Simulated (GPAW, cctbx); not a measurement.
# Where the spherical-atom model fails for Ge

Ge in the hexagonal space group P6₃/mmc, with a = 4.077 Å and c = 6.692 Å. X-ray intensities were simulated from a PBE density from GPAW (a 450 eV cutoff and 5 × 5 × 3 k-points), with known thermal motion and noise (60,000 counts for the strongest reflection, and 0.5 % on top), and then refined in cctbx with spherical atoms, as is usual. The goodness of fit tells how far the misfit exceeds the noise, for three ranges of the data; d is the spacing of the reflecting planes.

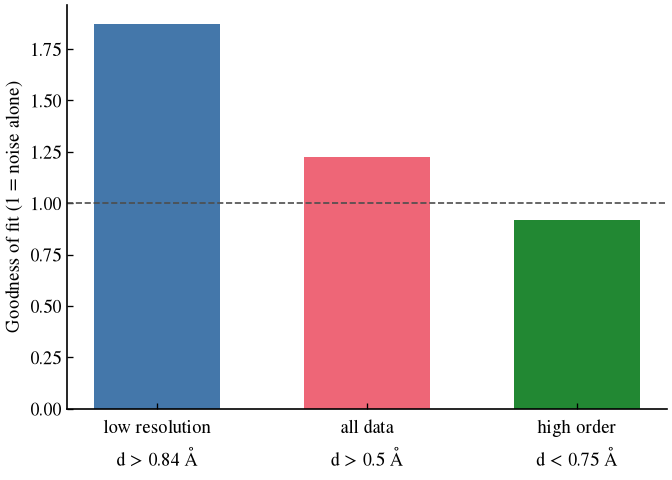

With the low-resolution data alone the goodness of fit is 1.9, with the high-order data 0.9. The shared and shifted outer electrons show at low angles; at high angles the cores do nearly all of the scattering, and they stay spherical. In all three fits the displacement parameters stay within 5 % or three standard uncertainties of the true ones.

Ge normally takes another structure (Fd3̄m).

Run times and hardware (Ge), on shared hosts:

| program | run | level | atoms | k-mesh | cutoff | hardware | runs | wall time |
| --- | --- | --- | --- | --- | --- | --- | --- | --- |
| GPAW | SCF and density | PBE | 4 | 5×5×3 | 450 eV | 8 MPI ranks of Arm Neoverse V2 | 1 | 3.6 s |
| cctbx | simulated reflections | – | – | – | – | 1 thread of Arm Neoverse V2 | 1 | 0.24 s |
| cctbx | refinement | – | – | – | – | 1 thread of Arm Neoverse V2 | 3 | 0.33 to 0.37 s each |

Each time is that of one step. Some steps read the files of earlier runs, which need not all be listed here.
